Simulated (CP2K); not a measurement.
# PM6 run of C2H3BrFI (SMILES FC(Br)CI)

What is the vertical electron affinity of C2H3BrFI at PM6? 

The results are computed with CP2K 2026.2.

2 further runs of the same task are left out: 2 set aside as unsound or not needed.

## 1. The molecule

C2H3BrFI: 8 atoms, total charge 0, spin state singlet. As SMILES, `FC(Br)CI`. Geometry: a rough force-field guess. This is one conformer, not always the lowest.

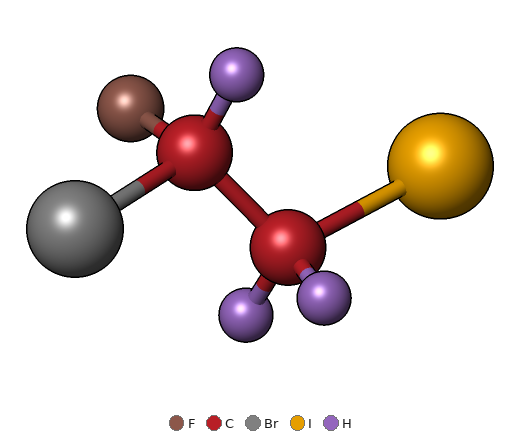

The structure, seen from a chosen angle (fluorine brown, carbon red, bromine grey, iodine amber, hydrogen purple).

## 2. Energy and gradient at PM6

File run.inp:

```
&GLOBAL
  PROJECT_NAME run
  RUN_TYPE ENERGY_FORCE
  PRINT_LEVEL MEDIUM
&END GLOBAL

&FORCE_EVAL
  METHOD QS
  &DFT
    # Quickstep
    &QS
      METHOD PM6
      EPS_DEFAULT 1.0E-10
      &SE
        &COULOMB
          CUTOFF [angstrom] 50
          RC_RANGE [angstrom] 0
        &END COULOMB
        &EXCHANGE
          CUTOFF [angstrom] 50
          RC_RANGE [angstrom] 0
        &END EXCHANGE
      &END SE
    &END QS
    # isolated system
    &POISSON
      PERIODIC NONE
      POISSON_SOLVER ANALYTIC
    &END POISSON
    # self-consistent field
    &SCF
      SCF_GUESS ATOMIC
      EPS_SCF 1.0E-07
      MAX_SCF 150
      &DIAGONALIZATION
        ALGORITHM STANDARD
      &END DIAGONALIZATION
      &MIXING
        METHOD DIRECT_P_MIXING
        ALPHA 0.4
      &END MIXING
    &END SCF
    &PRINT
      &MOMENTS
        PERIODIC F
        REFERENCE COM
        MAX_MOMENT 1
      &END MOMENTS
      &MO ON
        ENERGIES T
        OCCUPATION_NUMBERS T
        NDIGITS 6
        &EACH
          QS_SCF 0
        &END EACH
        ADD_LAST NUMERIC
      &END MO
      &HIRSHFELD OFF
      &END HIRSHFELD
    &END PRINT
  &END DFT
  &SUBSYS
    &CELL
      ABC 11 11.4 11.2
      PERIODIC NONE
    &END CELL
    &COORD
      SCALED T
      F    0.45039545   0.46573246   0.64182143
      C    0.52800455   0.48356579   0.55144643
      Br   0.63666818   0.35068860   0.55205357
      C    0.47025909   0.48981140   0.43151786
      I    0.36333182   0.64931140   0.41266964
      H    0.58311364   0.56312719   0.57012500
      H    0.53087727   0.48367105   0.35817857
      H    0.40365000   0.41669737   0.42263393
    &END COORD
  &END SUBSYS
  # extra output
  &PRINT
    &FORCES ON
    &END FORCES
  &END PRINT
&END FORCE_EVAL
```

The run is started by

```
$ OMP_NUM_THREADS=1 cp2k.psmp run.inp > run.out
```

Log:

```text
CP2K| version string:                                       CP2K version 2026.2
[...]
 GLOBAL| Method name                                                        CP2K
[...]
 GLOBAL| Run type                                                   ENERGY_FORCE
[...]
                             - Atoms:                                          8
[...]
                             - Spherical basis functions:                     33
[...]
 Number of electrons:                                                         32
[...]
     1 P_Mix/Diag. 0.40E+00    0.0     0.60877282       -40.5993797175 -4.06E+01
[...]
    24 DIIS/Diag.  0.40E-07    0.0     0.00000008       -45.3319363449 -6.39E-14
  *** SCF run converged in    24 steps ***
  Core-core repulsion energy [eV]:                           2167.23495123505609
  Core Hamiltonian energy [eV]:                             -2001.68152097010625
  Two-electron integral energy [eV]:                        -2798.19630221639773
  Electronic energy [eV]:                                   -3400.77967207830534
  Total energy [eV]:                                        -1233.54472084324925
  Atomic reference energy [eV]:                              1232.07553719277189
  Heat of formation [kcal/mol]:                               -33.88018252999544
[...]
 SE_DIPOLE| Moment [Debye]         -0.31820023      -0.41249817       1.15713217
 SE_DIPOLE| Derivative [a.u.]       0.00000000       0.00000000       0.00000000
 ENERGY| Total FORCE_EVAL ( QS ) energy [hartree]            -45.331936344944097
 FORCES| Atomic forces [hartree/bohr]
 FORCES|   Atom     x               y               z               |f|
 FORCES|      1 -2.17823391E-02  5.74817407E-03  1.21211786E-02   2.55819228E-02
 FORCES|      2  1.36283731E-02  1.79935191E-02 -4.11012866E-03   2.29432439E-02
 FORCES|      3  2.54729768E-02 -2.61206971E-02 -1.32947229E-03   3.65093257E-02
 FORCES|      4 -3.58577168E-02 -7.51762770E-04  8.98713455E-03   3.69744450E-02
 FORCES|      5  4.50726614E-03 -4.91166882E-03 -2.38947443E-05   6.66637155E-03
 FORCES|      6  2.49904745E-03  5.33118658E-03  6.11782464E-03   8.49085195E-03
 FORCES|      7  1.36137468E-02  2.07689378E-03 -1.61019157E-02   2.11877153E-02
 FORCES|      8 -2.08135438E-03  6.34355113E-04 -5.66072636E-03   6.06450867E-03
 FORCES| Sum    -9.71445147E-16  9.40220124E-16  3.67761377E-16
 FORCES| Total atomic force                                       1.40105959E-15
[...]
```

Wall time 0.46 s (1 thread of Arm Neoverse N1, shared host); peak memory 0.14 GiB.

## 3. The doublet anion, same level

File gas.inp:

```
&GLOBAL
    PROJECT gas
    RUN_TYPE ENERGY_FORCE
    PRINT_LEVEL MEDIUM
&END GLOBAL

&FORCE_EVAL
    METHOD QS
    &DFT
        CHARGE -1
        MULTIPLICITY 2
        UNRESTRICTED_KOHN_SHAM T
        &QS
            METHOD PM6
            EPS_DEFAULT 1.0E-10
            &SE
                &COULOMB
                    CUTOFF [angstrom] 50
                    RC_RANGE [angstrom] 0
                &END COULOMB
                &EXCHANGE
                    CUTOFF [angstrom] 50
                    RC_RANGE [angstrom] 0
                &END EXCHANGE
            &END SE
        &END QS
        &POISSON
            PERIODIC NONE
            POISSON_SOLVER ANALYTIC
        &END POISSON
        &SCF
            SCF_GUESS ATOMIC
            EPS_SCF 1.0E-07
            MAX_SCF 50
            &OT ON
                MINIMIZER DIIS
                PRECONDITIONER FULL_ALL
            &END OT
            &OUTER_SCF
                EPS_SCF 1.0E-07
                MAX_SCF 5
            &END OUTER_SCF
        &END SCF
        ! extra output
        &PRINT
            &MOMENTS
                PERIODIC F
                REFERENCE COM
                MAX_MOMENT 1
            &END MOMENTS
            &MO_CUBES
                NLUMO 1
                NHOMO -1
                WRITE_CUBE F
            &END MO_CUBES
            &HIRSHFELD OFF
            &END HIRSHFELD
        &END PRINT
    &END DFT
    &SUBSYS
        &CELL
            ABC [angstrom] 11 11.4 11.2
            PERIODIC NONE
        &END CELL
        &COORD
            SCALED T
            F    0.45039545   0.46573246   0.64182143
            C    0.52800455   0.48356579   0.55144643
            Br   0.63666818   0.35068860   0.55205357
            C    0.47025909   0.48981140   0.43151786
            I    0.36333182   0.64931140   0.41266964
            H    0.58311364   0.56312719   0.57012500
            H    0.53087727   0.48367105   0.35817857
            H    0.40365000   0.41669737   0.42263393
        &END COORD
    &END SUBSYS
    ! extra output
    &PRINT
        &FORCES ON
        &END FORCES
    &END PRINT
&END FORCE_EVAL
```

The run is started by

```
$ OMP_NUM_THREADS=1 cp2k.psmp -i gas.inp > gas.out 2>&1
```

Log:

```text
CP2K| version string:                                       CP2K version 2026.2
[...]
 GLOBAL| Method name                                                        CP2K
[...]
 GLOBAL| Run type                                                   ENERGY_FORCE
[...]
                             - Atoms:                                          8
[...]
                             - Spherical basis functions:                     33
[...]
 Number of electrons:                                                         17
[...]
     1 OT DIIS     0.15E+00    0.0     0.12667861       -40.9859541297 -4.10E+01
[...]
    11 OT DIIS     0.15E+00    0.0     0.00000004       -45.4131154482 -8.01E-12
  *** SCF run converged in    11 steps ***
  Core-core repulsion energy [eV]:                           2167.23495123505609
  Core Hamiltonian energy [eV]:                             -2048.83081899307172
  Two-electron integral energy [eV]:                        -2708.31569765011500
  Electronic energy [eV]:                                   -3402.98866781812922
  Total energy [eV]:                                        -1235.75371658307313
  Atomic reference energy [eV]:                              1232.07553719277189
  Heat of formation [kcal/mol]:                               -84.82083848468635
[...]
 SE_DIPOLE| Moment [Debye]         -1.42795788       0.39094930      -0.48644569
 SE_DIPOLE| Derivative [a.u.]       0.00000000       0.00000000       0.00000000
 *** WARNING in qs_scf_post_se.F:140 :: Printing of MO cube files not ***
 *** implemented for Semi-Empirical method.                           ***
 ENERGY| Total FORCE_EVAL ( QS ) energy [hartree]            -45.413115448200678
 FORCES| Atomic forces [hartree/bohr]
 FORCES|   Atom     x               y               z               |f|
 FORCES|      1 -1.92599856E-02  2.94627114E-03  1.61258619E-02   2.52917176E-02
 FORCES|      2 -2.11151337E-02  4.77312548E-02 -4.15776688E-02   6.67294844E-02
 FORCES|      3  4.50587685E-02 -4.83133150E-02  4.32370013E-03   6.62054636E-02
 FORCES|      4 -6.50734939E-03 -3.49045155E-02  3.14124368E-02   4.74068770E-02
 FORCES|      5 -8.54264801E-03  1.56946570E-02 -2.62446123E-03   1.80606448E-02
 FORCES|      6  2.06621602E-03  3.58265745E-04  6.49004457E-03   6.82043118E-03
 FORCES|      7  6.53137796E-03  6.03606352E-03 -9.23156524E-03   1.28185318E-02
 FORCES|      8  1.76875420E-03  1.04513183E-02 -4.91834813E-03   1.16854051E-02
 FORCES| Sum     6.66133815E-16  1.06858966E-15 -1.24900090E-16
 FORCES| Total atomic force                                       1.26539249E-15
[...]
```

It took 1.9 s on 1 thread of Arm Neoverse N1, shared host; peak memory 0.14 GiB.

## 4. What came out

At PM6:

```
                                                   quantity           value
                             singlet C2H3BrFI: total energy    -45.33194 Eh
                            singlet C2H3BrFI: dipole moment          1.27 D
                              singlet C2H3BrFI: HOMO energy       -10.29 eV
singlet C2H3BrFI: heat of formation at this unrelaxed shape  -33.9 kcal/mol
                 singlet C2H3BrFI: largest force on an atom      1.901 eV/Å
                                doublet anion: total energy    -45.41312 Eh
   doublet anion: heat of formation at this unrelaxed shape  -84.8 kcal/mol
                    doublet anion: largest force on an atom      3.431 eV/Å
          vertical electron affinity (to the doublet anion)        2.209 eV
```

In words: At fixed nuclei the extra electron is bound by 2.21 eV (213 kJ/mol). The largest force (singlet C2H3BrFI) is 1.90 eV/Å: the shape isn't a stationary point for this species at this level. A minimal valence basis can't be trusted even for the sign of an electron affinity.
